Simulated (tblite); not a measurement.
## Run report: C3H11PSSi2, geometry relaxation (part 1 of 4)

The run: geometry relaxation of C3H11PSSi2. Method and program: GFN2-xTB geometry optimisation, gas phase (tblite 0.8.0).

It belongs to a series of runs on one base structure; here: constitutional isomer.

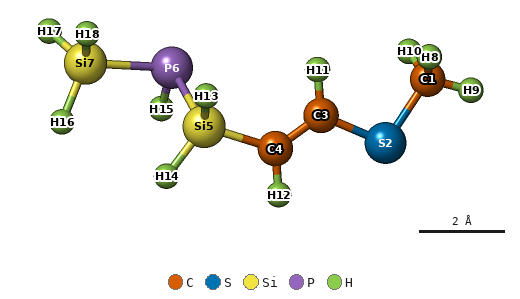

Fig. 1: The input geometry (ball-and-stick view, seen at a tilt; atoms are numbered from 1 in the order of the input).

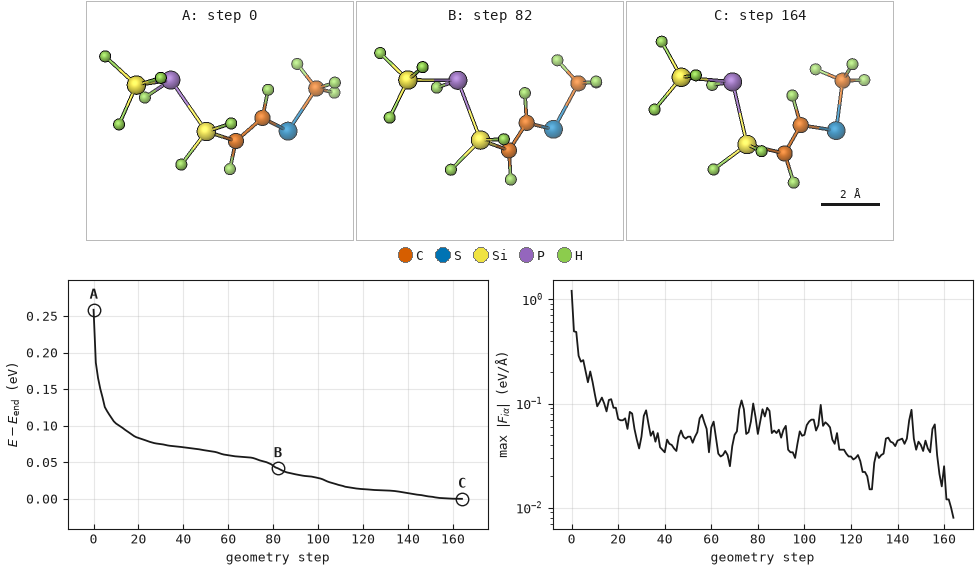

Fig. 2: Frames of the relaxation (ball-and-stick view, seen at a tilt) above the curves, on which the letters mark them (steps are counted from 0).

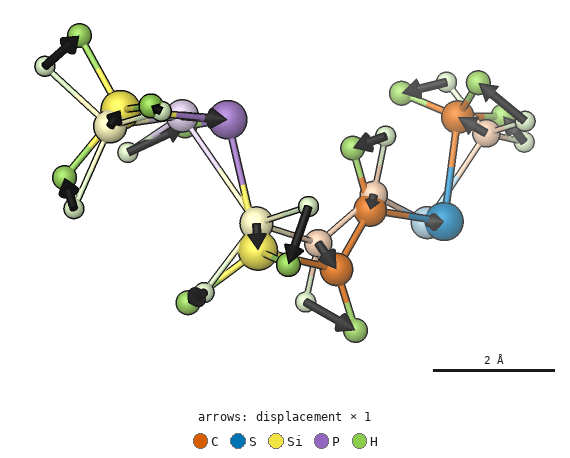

Fig. 3: Start (faint) and end (solid) with the displacements as black arrows, at true length (ball-and-stick view, seen at a tilt). The two geometries are laid on each other by the best rigid fit. H12 moves most after the best rigid fit: 1.07 Å. By element the largest moves are H 1.07 Å, P 0.83 Å, C 0.57 Å, Si 0.46 Å, S 0.36 Å. Distances before and after: C4–Si5 1.822 → 1.874 Å, S2–C3 1.713 → 1.746 Å, Si7–H16 1.499 → 1.466 Å, P6–H15 1.406 → 1.379 Å. Among the angles that change: Si5–P6–Si7 94.6° → 102.4°, Si5–C4–H12 112.7° → 118.8°, C3–C4–Si5 127.3° → 122.1°. The energy falls by 0.259 eV in 164 geometry steps. Largest force component: 1.2 eV/Å at the start, 0.008 eV/Å at the end. (Atoms are counted from 1 in the order of the input.)

The input and output of the run follow.

**The input**
```
{"job": {"kind": "relax", "xc": "GFN2-xTB", "basis": "xTB"}, "charge": 0, "multiplicity": 1}
C      4.188700    -0.110700    -0.285300
S      3.206900    -0.416300     1.199800
C      1.656000     0.099500     0.687400
C      0.581400    -0.011400     1.479600
Si    -1.128400     0.487400     1.096600
P     -1.806100    -0.693300    -0.651900
Si    -3.888300     0.013000    -0.546000
H      4.161100     0.959500    -0.537600
H      5.224200    -0.402100    -0.108000
H      3.787000    -0.693800    -1.118300
H      1.550200     0.527200    -0.314300
H      0.681000    -0.449700     2.481900
H     -1.169900     1.929200     0.746300
H     -2.005100     0.220600     2.246100
H     -1.977300    -1.921200     0.012000
H     -4.435300    -0.233800     0.827600
H     -4.691500    -0.748300    -1.525400
H     -3.943300     1.450500    -0.866200
```

The first line tells a small driver script what to run in tblite; the rest is the geometry in Å.

Launched with:
```bash
OMP_NUM_THREADS=1 python <driver script> task.json out
```

**What the program printed**
```
step      E/eV     max force
  0    -577.18714    1.320
  1    -577.25951    0.617
  2    -577.28060    0.532
  3    -577.29538    0.323
  4    -577.30712    0.294
  5    -577.32019    0.309
  6    -577.32573    0.240
  7    -577.33062    0.186
  8    -577.33516    0.205
  9    -577.33974    0.167
 10    -577.34274    0.135
 11    -577.34476    0.117
 12    -577.34663    0.110
 13    -577.34891    0.133
 14    -577.35131    0.133
 15    -577.35350    0.119
 16    -577.35551    0.135
 17    -577.35769    0.113
 18    -577.35983    0.105
 19    -577.36142    0.099
 20    -577.36245    0.080
 21    -577.36332    0.078
 22    -577.36437    0.073
 23    -577.36558    0.074
 24    -577.36675    0.079
 25    -577.36777    0.088
 26    -577.36870    0.087
 27    -577.36951    0.067
 28    -577.37008    0.051
 29    -577.37046    0.044
 30    -577.37084    0.053
 31    -577.37137    0.076
 32    -577.37206    0.088
 33    -577.37272    0.075
 34    -577.37319    0.050
 35    -577.37349    0.059
 36    -577.37377    0.053
 37    -577.37409    0.056
 38    -577.37445    0.052
 39    -577.37483    0.043
 40    -577.37522    0.047
 41    -577.37563    0.054
 42    -577.37605    0.057
 43    -577.37641    0.043
 44    -577.37673    0.045
 45    -577.37706    0.043
 46    -577.37747    0.057
 47    -577.37801    0.055
 48    -577.37860    0.056
 49    -577.37913    0.054
 50    -577.37959    0.055
 51    -577.38002    0.058
 52    -577.38045    0.055
 53    -577.38094    0.062
 54    -577.38152    0.076
 55    -577.38229    0.088
 56    -577.38330    0.097
 57    -577.38437    0.075
 58    -577.38516    0.068
 59    -577.38565    0.047
 60    -577.38612    0.070
 61    -577.38667    0.080
 62    -577.38720    0.062
 63    -577.38758    0.035
 64    -577.38782    0.034
 65    -577.38803    0.037
 66    -577.38826    0.052
 67    -577.38850    0.044
 68    -577.38874    0.034
 69    -577.38899    0.050
 70    -577.38932    0.066
 71    -577.38992    0.075
 72    -577.39088    0.091
 73    -577.39209    0.109
 74    -577.39317    0.092
 75    -577.39398    0.057
 76    -577.39470    0.062
 77    -577.39565    0.080
 78    -577.39696    0.119
 79    -577.39835    0.085
 80    -577.40061    0.057
 81    -577.40281    0.096
 82    -577.40391    0.092
 83    -577.40559    0.081
 84    -577.40710    0.105
 85    -577.40841    0.104
 86    -577.40953    0.062
 87    -577.41024    0.076
 88    -577.41087    0.067
 89    -577.41158    0.058
 90    -577.41226    0.056
 91    -577.41286    0.061
 92    -577.41343    0.069
 93    -577.41399    0.053
 94    -577.41444    0.037
 95    -577.41473    0.035
 96    -577.41496    0.037
 97    -577.41532    0.051
 98    -577.41590    0.062
 99    -577.41657    0.052
100    -577.41725    0.057
101    -577.41800    0.071
102    -577.41905    0.087
103    -577.42045    0.096
104    -577.42187    0.085
105    -577.42298    0.064
106    -577.42385    0.080
107    -577.42476    0.098
108    -577.42565    0.078
109    -577.42665    0.069
110    -577.42737    0.065
111    -577.42813    0.061
112    -577.42919    0.054
113    -577.42970    0.043
114    -577.43020    0.057
115    -577.43059    0.042
116    -577.43108    0.047
117    -577.43162    0.045
118    -577.43198    0.042
119    -577.43226    0.032
120    -577.43245    0.032
121    -577.43265    0.030
122    -577.43289    0.036
123    -577.43318    0.034
124    -577.43346    0.031
125    -577.43365    0.025
126    -577.43376    0.023
127    -577.43384    0.022
128    -577.43391    0.019
129    -577.43400    0.021
130    -577.43417    0.030
131    -577.43433    0.034
132    -577.43454    0.031
133    -577.43477    0.035
134    -577.43506    0.037
135    -577.43544    0.051
136    -577.43591    0.057
137    -577.43643    0.047
138    -577.43693    0.054
139    -577.43740    0.054
140    -577.43785    0.047
141    -577.43842    0.048
142    -577.43901    0.055
143    -577.43954    0.057
144    -577.44002    0.054
145    -577.44040    0.070
146    -577.44070    0.123
147    -577.44136    0.050
148    -577.44187    0.036
149    -577.44239    0.046
150    -577.44270    0.047
151    -577.44307    0.042
152    -577.44370    0.051
153    -577.44412    0.051
154    -577.44454    0.044
155    -577.44469    0.066
156    -577.44488    0.071
157    -577.44507    0.035
158    -577.44525    0.021
159    -577.44547    0.021
160    -577.44558    0.025
161    -577.44565    0.015
162    -577.44569    0.013
163    -577.44572    0.011
164    -577.44574    0.009
```

**Trajectory as extended XYZ (Å, eV, eV/Å), 45 of the 165 frames kept, from step=0 to step=164**
```
18
Properties=species:S:1:pos:R:3:forces:R:3 step=0 energy=-577.18714
C     4.1887   -0.1107   -0.2853    0.1620   0.3620  -0.6300
S     3.2069   -0.4163    1.1998    0.7650  -0.2460   0.2720
C     1.6560    0.0995    0.6874   -1.2070   0.2490  -0.1240
C     0.5814   -0.0114    1.4796    1.0140  -0.4800   0.6960
Si   -1.1284    0.4874    1.0966   -0.8500   0.6850  -0.1290
P    -1.8061   -0.6933   -0.6519    0.2050  -0.4800  -0.3010
Si   -3.8883    0.0130   -0.5460   -0.8040  -0.1280   0.2370
H     4.1611    0.9595   -0.5376   -0.0180  -0.3430   0.1220
H     5.2242   -0.4021   -0.1080   -0.2170  -0.0160   0.1270
H     3.7870   -0.6938   -1.1183    0.0590   0.0740   0.1660
H     1.5502    0.5272   -0.3143    0.2560  -0.2100   0.3910
H     0.6810   -0.4497    2.4819    0.3760   0.1470  -0.4610
H    -1.1699    1.9292    0.7463   -0.1110  -0.2590   0.0110
H    -2.0051    0.2206    2.2461    0.0840   0.0970   0.0410
H    -1.9773   -1.9212    0.0120   -0.0110   0.4950  -0.1660
H    -4.4353   -0.2338    0.8276    0.0870   0.1550  -0.4980
H    -4.6915   -0.7483   -1.5254    0.1460   0.1280   0.1740
H    -3.9433    1.4505   -0.8662    0.0630  -0.2310   0.0720
18
Properties=species:S:1:pos:R:3:forces:R:3 step=4 energy=-577.30712
C     4.1966   -0.1015   -0.3091   -0.0700   0.0010   0.0500
S     3.2390   -0.4219    1.2002   -0.1340   0.0320  -0.0140
C     1.6329    0.0961    0.6999    0.1160  -0.0520   0.0660
C     0.5815   -0.0191    1.5047    0.1020  -0.0440   0.0910
Si   -1.1547    0.5069    1.0898    0.0310  -0.1670  -0.0430
P    -1.8052   -0.7046   -0.6787   -0.1270   0.2520  -0.0820
Si   -3.9223    0.0025   -0.5400    0.2200  -0.0520  -0.1440
H     4.1595    0.9571   -0.5358    0.0130   0.0800  -0.0650
H     5.2153   -0.4040   -0.1001    0.0650  -0.0150  -0.0060
H     3.7873   -0.6939   -1.1181   -0.0060  -0.0240  -0.1080
H     1.5669    0.5166   -0.2970    0.0720  -0.0900   0.1650
H     0.7249   -0.4557    2.4821    0.1650  -0.0250   0.0440
H    -1.1826    1.9246    0.7421   -0.1070   0.0980  -0.0700
H    -2.0022    0.2311    2.2547   -0.0070   0.0870   0.0500
H    -1.9801   -1.8905    0.0062   -0.0350   0.0480   0.0320
H    -4.4377   -0.2228    0.8020   -0.1580   0.0100   0.1300
H    -4.6892   -0.7448   -1.5193   -0.1470  -0.1070  -0.1170
H    -3.9386    1.4302   -0.8590    0.0090  -0.0340   0.0230
18
Properties=species:S:1:pos:R:3:forces:R:3 step=7 energy=-577.33062
C     4.1943   -0.0988   -0.3155   -0.0120  -0.0010   0.0130
S     3.2424   -0.4218    1.1992    0.0650  -0.0430   0.0650
C     1.6381    0.0859    0.7187    0.0200   0.0050   0.0010
C     0.5856   -0.0253    1.5232    0.0750  -0.0480   0.0250
Si   -1.1558    0.4997    1.0850    0.1530   0.0490   0.0930
P    -1.8154   -0.6841   -0.7003    0.1010   0.0170   0.0880
Si   -3.9229   -0.0112   -0.5508   -0.1600  -0.0180   0.0070
H     4.1605    0.9641   -0.5434    0.0100  -0.0660  -0.0320
H     5.2144   -0.4051   -0.0984   -0.0500   0.0370  -0.0610
H     3.7881   -0.6946   -1.1294    0.0330   0.0610   0.0120
H     1.5829    0.5024   -0.2738   -0.0200   0.0040  -0.0460
H     0.7674   -0.4638    2.4940   -0.0590   0.0080   0.0770
H    -1.2029    1.9295    0.7318   -0.0440  -0.1150  -0.0080
H    -2.0010    0.2480    2.2640    0.0300   0.0570  -0.0490
H    -1.9857   -1.8648    0.0037   -0.0030   0.0710  -0.0760
H    -4.4577   -0.2153    0.7993   -0.0620  -0.0060  -0.0490
H    -4.7056   -0.7556   -1.5296   -0.0600  -0.0460  -0.0320
H    -3.9353    1.4171   -0.8534   -0.0170   0.0340  -0.0280
18
Properties=species:S:1:pos:R:3:forces:R:3 step=11 energy=-577.34476
C     4.1901   -0.0982   -0.3152    0.0480   0.0030  -0.0370
S     3.2562   -0.4286    1.2073    0.0590   0.0020  -0.0440
C     1.6513    0.0789    0.7305    0.0340  -0.0270   0.0210
C     0.6042   -0.0375    1.5413    0.0170   0.0230   0.0190
Si   -1.1299    0.4998    1.0987   -0.0360  -0.0120   0.0040
P    -1.8107   -0.6582   -0.6957   -0.0940   0.0610   0.0330
Si   -3.9447   -0.0206   -0.5608    0.0250   0.0350  -0.0230
H     4.1614    0.9604   -0.5537   -0.0360   0.0370   0.0340
H     5.2105   -0.3998   -0.1096    0.0730  -0.0080  -0.0210
H     3.7918   -0.6860   -1.1360   -0.0520  -0.0330   0.0110
H     1.5886    0.4926   -0.2651   -0.0110  -0.0270   0.0330
H     0.7813   -0.4673    2.5178   -0.0300   0.0090   0.0230
H    -1.2227    1.9142    0.7227    0.0460   0.0300  -0.0100
H    -1.9942    0.2701    2.2621    0.0080   0.0040   0.0430
H    -1.9893   -1.8407   -0.0110    0.0230  -0.0520  -0.0220
H    -4.4856   -0.2136    0.7894   -0.0440  -0.0280  -0.0630
H    -4.7280   -0.7721   -1.5421    0.0310   0.0120   0.0390
H    -3.9390    1.4130   -0.8563   -0.0610  -0.0280  -0.0390
18
Properties=species:S:1:pos:R:3:forces:R:3 step=15 energy=-577.35350
C     4.2010   -0.0969   -0.3259   -0.0210   0.0050   0.0060
S     3.2831   -0.4344    1.2041   -0.0530  -0.0120   0.0500
C     1.6681    0.0668    0.7453   -0.0350  -0.0010   0.0280
C     0.6196   -0.0392    1.5580   -0.0170  -0.0010   0.0100
Si   -1.1184    0.5009    1.1123   -0.0010   0.0240   0.0060
P    -1.8272   -0.6312   -0.6824    0.0670  -0.0820  -0.0450
Si   -3.9596   -0.0176   -0.5703   -0.0120  -0.0060   0.0290
H     4.1529    0.9650   -0.5514    0.0250  -0.0220  -0.0130
H     5.2259   -0.3963   -0.1277   -0.0140   0.0290  -0.0800
H     3.7817   -0.6874   -1.1357    0.0370   0.0120  -0.0030
H     1.5895    0.4781   -0.2513    0.0370  -0.0420   0.0480
H     0.7801   -0.4657    2.5404    0.0210   0.0300  -0.0320
H    -1.2198    1.9098    0.7149    0.0760   0.0340   0.0180
H    -1.9864    0.2858    2.2744    0.0120  -0.0070   0.0660
H    -1.9845   -1.8370   -0.0308    0.0040   0.0040  -0.0280
H    -4.5190   -0.2212    0.7645   -0.0670  -0.0160   0.0560
H    -4.7342   -0.7812   -1.5415    0.0020  -0.0350  -0.0570
H    -3.9615    1.4080   -0.8727   -0.0620   0.0840  -0.0580
18
Properties=species:S:1:pos:R:3:forces:R:3 step=19 energy=-577.36142
C     4.2049   -0.0955   -0.3321   -0.0510  -0.0100   0.0420
S     3.2997   -0.4429    1.2106    0.0170  -0.0110   0.0040
C     1.6783    0.0539    0.7668    0.0000   0.0040  -0.0090
C     0.6268   -0.0394    1.5758   -0.0330  -0.0060  -0.0030
Si   -1.1116    0.5057    1.1256   -0.0210  -0.0130  -0.0110
P    -1.8309   -0.6177   -0.6796   -0.0150   0.0570   0.0120
Si   -3.9761   -0.0135   -0.5750   -0.0190   0.0030  -0.0140
H     4.1496    0.9664   -0.5522   -0.0060  -0.0020  -0.0190
H     5.2377   -0.3864   -0.1635   -0.0470   0.0060   0.0130
H     3.7792   -0.6866   -1.1373    0.0020   0.0170  -0.0190
H     1.5994    0.4551   -0.2305    0.0210   0.0100  -0.0660
H     0.7846   -0.4580    2.5594    0.0140  -0.0010   0.0550
H    -1.1955    1.9143    0.7133    0.0630  -0.0130   0.0470
H    -1.9734    0.2996    2.3007    0.0520   0.0100  -0.0290
H    -1.9793   -1.8369   -0.0546   -0.0140  -0.0120   0.0150
H    -4.5665   -0.2317    0.7509    0.0150   0.0300  -0.0310
H    -4.7355   -0.7960   -1.5522    0.0610   0.0200   0.0000
H    -4.0002    1.4160   -0.9016   -0.0370  -0.0910   0.0120
18
Properties=species:S:1:pos:R:3:forces:R:3 step=22 energy=-577.36437
C     4.1994   -0.0957   -0.3300    0.0130   0.0190  -0.0540
S     3.3045   -0.4471    1.2144   -0.0580   0.0140  -0.0110
C     1.6796    0.0508    0.7720   -0.0090  -0.0010  -0.0250
C     0.6268   -0.0411    1.5814    0.0690  -0.0240   0.0060
Si   -1.1111    0.5060    1.1283    0.0610  -0.0190  -0.0060
P    -1.8334   -0.6090   -0.6774   -0.0520  -0.0080   0.0170
Si   -3.9833   -0.0131   -0.5770    0.0490  -0.0520   0.0060
H     4.1475    0.9657   -0.5548   -0.0400   0.0090   0.0140
H     5.2344   -0.3821   -0.1737   -0.0120  -0.0180   0.0570
H     3.7788   -0.6838   -1.1400   -0.0410  -0.0030   0.0000
H     1.6060    0.4477   -0.2307   -0.0020  -0.0260   0.0370
H     0.7874   -0.4540    2.5703   -0.0080   0.0290  -0.0410
H    -1.1766    1.9149    0.7202    0.0410   0.0170   0.0300
H    -1.9623    0.3049    2.3070   -0.0040   0.0020   0.0150
H    -1.9794   -1.8370   -0.0611   -0.0070   0.0550  -0.0080
H    -4.5805   -0.2309    0.7436    0.0070   0.0220   0.0020
H    -4.7272   -0.7991   -1.5577    0.0190  -0.0250  -0.0410
H    -4.0193    1.4090   -0.9105   -0.0260   0.0080  -0.0010
```

The GFN2-xTB geometry optimisation behind this (18 atoms in its input) took 2.8 s (wall time) on one thread of Arm Neoverse N1, with a peak memory of 0.18 GiB. The host was shared with other jobs, which can slow a run.
